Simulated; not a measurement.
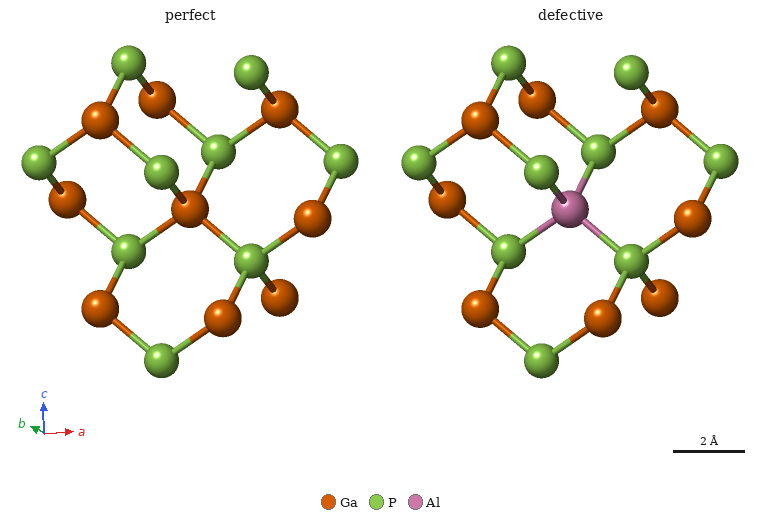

Left: perfect GaP. Right: the same region with one point defect, after relaxing the atoms in a supercell of 128 sites. Style: ball-and-stick. Shown: the atoms within 4.6 Å of one point, in a slice 4.2 Å thick across the line of sight, slightly off an axis.

Computed with DFT, PBEsol, PAW, plane waves. (plane-wave cutoff 420 eV; k-point mesh 1 × 1 × 1; mesh shifted by (0.25, 0.25, 0.25); no spin polarisation) Fermi-Dirac smearing of 0.01 eV. The axes drawn are those of the host's conventional cell.

### Which defect is it?

A gallium atom is replaced by aluminium.

The charge state of the cell is 0.

### How does the lattice respond?

In the host the Ga atom has 4 P at 2.35 Å; the Al atom ends with 4 P at 2.36 Å. Of the host's atoms, a phosphorus atom moves furthest from its site, by 0.01 Å.

The run behind this (128 atoms in its input, 3 SCF iterations) took 8.9 s of wall time on one NVIDIA GB200 GPU, with 8 threads of Arm Neoverse V2. The machine was shared, so the time is rough. The program was a development build.
